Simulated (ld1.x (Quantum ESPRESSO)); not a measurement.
Run report: Ga, pseudopotential generation

System: gallium (Ga, Z = 31), core [Ar] 3d10, reference valence 4s2 4p1, valence charge 3.
Method: PAW potential, PBEsol, scalar-relativistic, made with ld1.x (Quantum ESPRESSO) 7.5.

The input:
```
 &input
   title='Ga', zed=31., rel=1, dft='PBESOL', iswitch=3,
   config='[Ar] 3d10 4s2 4p1 4d-2',
   nld=3, rlderiv=1.85, eminld=-3.0, emaxld=5.0, deld=0.02
 /
 &inputp
   pseudotype=3, lpaw=.true., tm=.true., lloc=-1, rcloc=1.50,
   nlcc=.true., new_core_ps=.true., rcore=0.85,
   which_augfun='PSQ', rmatch_augfun_nc=.true.,
   file_pseudopw='Ga.UPF', file_wfcaegen='ae.wfc', file_wfcncgen='nc.wfc', file_beta='beta', file_chi='chi', file_wfcusgen='us.wfc'
 /
5
4S  1  0   2.00   0.00  0.85  0.90  0.0
4S  1  0   0.00   1.25  0.85  0.90  0.0
4P  2  1   1.00   0.00  1.45  1.70  0.0
4P  2  1   0.00   3.80  1.45  1.70  0.0
4D  3  2  -2.00  -0.05  1.50  1.70  0.0
 &test
   configts(1)='4s2 4p1'
 /
```

Command:
```bash
ld1.x < Ga.in > Ga.out
```

Log:
```
     Program LD1 v.7.5

     !!!!!!!!!!!!!!!!!!! WARNING !!!!!!!!!!!!!!!!!!!!!!!
     Message from routine ld1_readin:
     US requires at least two energies per channel 4D
     !!!!!!!!!!!!!!!!!!!!!!!!!!!!!!!!!!!!!!!!!!!!!!!!!!!
     --------------------------- All-electron run ----------------------------

     Ga
     scalar relativistic calculation

     atomic number is 31.00
     dft =PBESOL   lsd =0 sic =0 latt =0  beta=0.20 tr2=1.0E-14
     Exchange-correlation= PBESOL
                           (   1   4  10   8   0   0   0)
     mesh =1205 r(mesh) = 101.09016 a.u. xmin = -7.00 dx = 0.01250
     1 Ry =  13.60569312 eV, c = 137.03599908

     n l     nl                  e(Ry)          e(Ha)          e(eV)
     1 0     1S 1( 2.00)      -751.2393      -375.6196    -10221.1308
     2 0     2S 1( 2.00)       -92.6973       -46.3486     -1261.2108
     2 1     2P 1( 6.00)       -80.7184       -40.3592     -1098.2298
     3 0     3S 1( 2.00)       -10.8614        -5.4307      -147.7773
     3 1     3P 1( 6.00)        -7.2530        -3.6265       -98.6819
     3 2     3D 1(10.00)        -1.4084        -0.7042       -19.1618
     4 0     4S 1( 2.00)        -0.6587        -0.3294        -8.9623
     4 1     4P 1( 1.00)        -0.1889        -0.0945        -2.5706

     final scf error:  5.8E-15 reached in  29 iterations

     Etot =   -3884.919876 Ry,   -1942.459938 Ha,  -52857.027641 eV

     Ekin =    3950.569792 Ry,    1975.284896 Ha,   53750.240245 eV
     Encl =   -9365.519737 Ry,   -4682.759868 Ha, -127424.387475 eV
     Eh   =    1677.958912 Ry,     838.979456 Ha,   22829.794027 eV
     Exc  =    -147.928843 Ry,     -73.964421 Ha,   -2012.674438 eV

     normalization and overlap integrals

     s(1S/1S) =  1.000000  <r> =   0.0486  <r2> =    0.0032  r(max) =   0.0319
     s(2S/2S) =  1.000000  <r> =   0.2180  <r2> =    0.0561  r(max) =   0.1833
     s(2P/2P) =  1.000000  <r> =   0.1908  <r2> =    0.0446  r(max) =   0.1464
     s(3S/3S) =  1.000000  <r> =   0.6523  <r2> =    0.4915  r(max) =   0.5647
     s(3P/3P) =  1.000000  <r> =   0.6795  <r2> =    0.5450  r(max) =   0.5647
     s(3D/3D) =  1.000000  <r> =   0.8108  <r2> =    0.8637  r(max) =   0.5305
     s(4S/4S) =  1.000000  <r> =   2.3400  <r2> =    6.3737  r(max) =   1.8984
     s(4P/4P) =  1.000000  <r> =   3.3910  <r2> =   13.9148  r(max) =   2.5307

     ------------------------ End of All-electron run ------------------------

     --------------------- Generating PAW atomic setup --------------------

      Generating local potential from pseudized AE potential:
      Matching radius rcloc =   1.5000

      Local pseudo, rcloc= 1.516 Estimated cut-off energy=    10.71 Ry

      Computing core charge for nlcc:

       r > 0.85 : true rho core
      Core charge pseudized with two Bessel functions
      Integrated core pseudo-charge :  20.50
      Wfc-us  4S rcutus= 0.897  Estimated cut-off energy=   118.52 Ry
      Wfc-us  4S rcutus= 0.897  Estimated cut-off energy=   123.94 Ry
      Wfc-us  4P rcutus= 1.718  Estimated cut-off energy=    23.83 Ry
      Wfc-us  4P rcutus= 1.718  Estimated cut-off energy=    30.38 Ry
      Wfc-us  4D rcutus= 1.718  Estimated cut-off energy=    72.41 Ry

     Required augmentation: PSQ   radius:    1.700000

     Q pseudized with Bessel functions
     Expected ecutrho=     481.1945 due to l1=  0   l2=  2

     Estimated PAW energy = -150.247451 Ryd

     The PAW screened D coefficients
    -0.25981    -0.76642     0.00000     0.00000     0.00000
    -0.76642    -2.28239     0.00000     0.00000     0.00000
     0.00000     0.00000     0.16283     0.38093     0.00000
     0.00000     0.00000     0.38093     0.87293     0.00000
     0.00000     0.00000     0.00000     0.00000    -6.70845

     The PAW descreened D coefficients (US)
    -0.77778    -2.27632     0.00000     0.00000     0.00000
    -2.27632    -6.68510     0.00000     0.00000     0.00000
     0.00000     0.00000     0.27428     0.49593     0.00000
     0.00000     0.00000     0.49593     0.88231     0.00000
     0.00000     0.00000     0.00000     0.00000   -10.15296

     ------------------- End of pseudopotential generation -------------------

     --------------------------- All-electron run ----------------------------

     Ga
     scalar relativistic calculation

     atomic number is 31.00
     dft = SLA  PW   PSX  PSC   lsd =0 sic =0 latt =0  beta=0.20 tr2=1.0E-14
     Exchange-correlation=  SLA  PW   PSX  PSC
                           (   1   4  10   8   0   0   0)
     mesh =1205 r(mesh) = 101.09016 a.u. xmin = -7.00 dx = 0.01250
     1 Ry =  13.60569312 eV, c = 137.03599908

     n l     nl                  e(Ry)          e(Ha)          e(eV)
     1 0     1S 1( 2.00)      -751.2393      -375.6196    -10221.1308
     2 0     2S 1( 2.00)       -92.6973       -46.3486     -1261.2108
     2 1     2P 1( 6.00)       -80.7184       -40.3592     -1098.2298
     3 0     3S 1( 2.00)       -10.8614        -5.4307      -147.7773
     3 1     3P 1( 6.00)        -7.2530        -3.6265       -98.6819
     3 2     3D 1(10.00)        -1.4084        -0.7042       -19.1618
     4 0     4S 1( 2.00)        -0.6587        -0.3294        -8.9623
     4 1     4P 1( 1.00)        -0.1889        -0.0945        -2.5706

     final scf error:  5.8E-15 reached in  29 iterations

     Etot =   -3884.919876 Ry,   -1942.459938 Ha,  -52857.027641 eV

     Ekin =    3950.569792 Ry,    1975.284896 Ha,   53750.240245 eV
     Encl =   -9365.519737 Ry,   -4682.759868 Ha, -127424.387475 eV
     Eh   =    1677.958912 Ry,     838.979456 Ha,   22829.794027 eV
     Exc  =    -147.928843 Ry,     -73.964421 Ha,   -2012.674438 eV

     normalization and overlap integrals

     s(1S/1S) =  1.000000  <r> =   0.0486  <r2> =    0.0032  r(max) =   0.0319
     s(2S/2S) =  1.000000  <r> =   0.2180  <r2> =    0.0561  r(max) =   0.1833
     s(2P/2P) =  1.000000  <r> =   0.1908  <r2> =    0.0446  r(max) =   0.1464
     s(3S/3S) =  1.000000  <r> =   0.6523  <r2> =    0.4915  r(max) =   0.5647
     s(3P/3P) =  1.000000  <r> =   0.6795  <r2> =    0.5450  r(max) =   0.5647
     s(3D/3D) =  1.000000  <r> =   0.8108  <r2> =    0.8637  r(max) =   0.5305
     s(4S/4S) =  1.000000  <r> =   2.3400  <r2> =    6.3737  r(max) =   1.8984
     s(4P/4P) =  1.000000  <r> =   3.3910  <r2> =   13.9148  r(max) =   2.5307

     ------------------------ End of All-electron run ------------------------

     Computing logarithmic derivative in   1.84003

       Warning: n=1, l=0 expected 0 nodes, found 1
       Setting wfc to zero for this iteration
       (This warning will only be printed once per wavefunction)

       Zero norm: self consistency problem; state:  1 (l=  0, j=0.0)
       Zero norm: self consistency problem; state:  1 (l=  0, j=0.0)
       Zero norm: self consistency problem; state:  1 (l=  0, j=0.0)
       Zero norm: self consistency problem; state:  1 (l=  0, j=0.0)
       Zero norm: self consistency problem; state:  1 (l=  0, j=0.0)
       Zero norm: self consistency problem; state:  1 (l=  0, j=0.0)
       Zero norm: self consistency problem; state:  1 (l=  0, j=0.0)
       Zero norm: self consistency problem; state:  1 (l=  0, j=0.0)
       Zero norm: self consistency problem; state:  1 (l=  0, j=0.0)
       Zero norm: self consistency problem; state:  1 (l=  0, j=0.0)
       Zero norm: self consistency problem; state:  1 (l=  0, j=0.0)
       Zero norm: self consistency problem; state:  1 (l=  0, j=0.0)
       Zero norm: self consistency problem; state:  1 (l=  0, j=0.0)
       Zero norm: self consistency problem; state:  1 (l=  0, j=0.0)
       Zero norm: self consistency problem; state:  1 (l=  0, j=0.0)
       Zero norm: self consistency problem; state:  1 (l=  0, j=0.0)
       Zero norm: self consistency problem; state:  1 (l=  0, j=0.0)
       Zero norm: self consistency problem; state:  1 (l=  0, j=0.0)
       Zero norm: self consistency problem; state:  1 (l=  0, j=0.0)
       Zero norm: self consistency problem; state:  1 (l=  0, j=0.0)
       Zero norm: self consistency problem; state:  1 (l=  0, j=0.0)
       Zero norm: self consistency problem; state:  1 (l=  0, j=0.0)
       Zero norm: self consistency problem; state:  1 (l=  0, j=0.0)
       Zero norm: self consistency problem; state:  1 (l=  0, j=0.0)
       Zero norm: self consistency problem; state:  1 (l=  0, j=0.0)
       Zero norm: self consistency problem; state:  1 (l=  0, j=0.0)
       Zero norm: self consistency problem; state:  1 (l=  0, j=0.0)
       Zero norm: self consistency problem; state:  1 (l=  0, j=0.0)
       Zero norm: self consistency problem; state:  1 (l=  0, j=0.0)

 %%%%%%%%%%%%%%%%%%%%%%%%%%%%%%%%%%%%%%%%%%%%%%%%%%%%%%%%%%%%%%%%%%%%%%%%%%%%%%
     Error in routine run_pseudo (1):
     Errors in PS-KS equation
 %%%%%%%%%%%%%%%%%%%%%%%%%%%%%%%%%%%%%%%%%%%%%%%%%%%%%%%%%%%%%%%%%%%%%%%%%%%%%%

     stopping ...
```

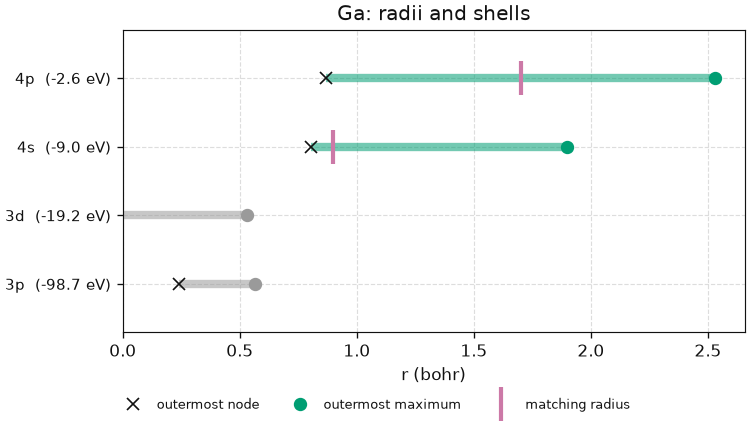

**Figure 1.** Outer shells of the all-electron reference atom: each bar runs from the outermost node (or the nucleus) to the outermost maximum of u(r); the tick is the radius chosen for the pseudo-wave. Shells without a tick have no pseudo-wave of their own. Levels, nodes and maxima are from ld1.x, scalar-relativistic.

- Radii against the shells: 4s: 0.90 bohr, between node and maximum; 4p: 1.70 bohr, between node and maximum.

What the run reported:

| quantity | value |
| --- | --- |
| outcome | ended with an error |
| hardware | 1 CPU thread, shared host |
| wall time | 0.55 s |

Diagnosis:

The generator stopped with the message “run_pseudo: Errors in PS-KS equation”. In words: the pseudo-atom solver did not find the valence states with the expected number of nodes, which is the usual sign of a ghost state.
